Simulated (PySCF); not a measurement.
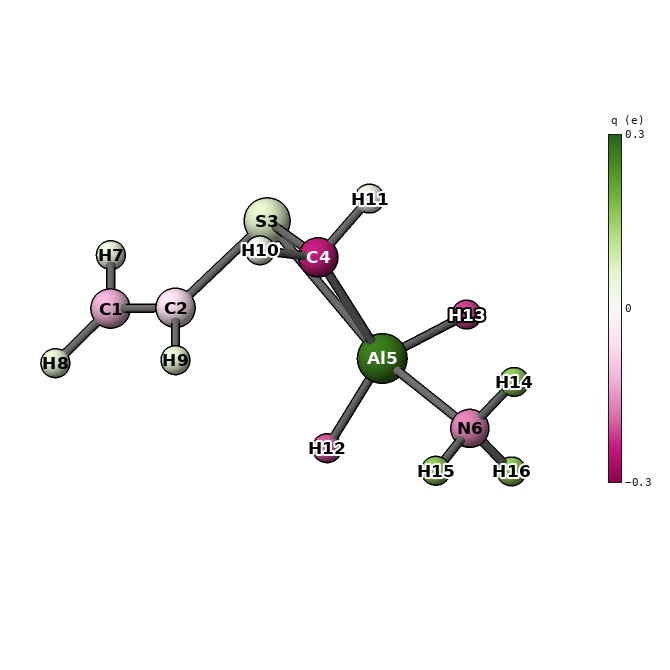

Atoms are coloured by their Hirshfeld charges. The geometry was computed by an optimisation with GFN2-xTB. No frequency run is at hand to confirm it as a minimum. Properties computed with PBE0/pcSseg-1, gas phase (PySCF 2.14.0).

Give the Hirshfeld charges atom by atom.

```csv
atom,value (e)
C1,−0.12
C2,−0.06
S3,0.06
C4,−0.24
Al5,0.27
N6,−0.16
H7,0.04
H8,0.05
H9,0.05
H10,0.03
H11,0.03
H12,−0.20
H13,−0.21
H14,0.16
H15,0.16
H16,0.15
```

The geometry is semi-empirical. Around Al such bond lengths and angles can be off by a tenth of an ångström or more and by several degrees, and values that hang on the shape move with them.

Cost: the PBE0/pcSseg-1 NMR shielding run behind this (16 atoms in its input) took 31 s of wall time on one thread of Arm Neoverse V2, with a peak memory of 0.74 GiB. The host was shared with other jobs.
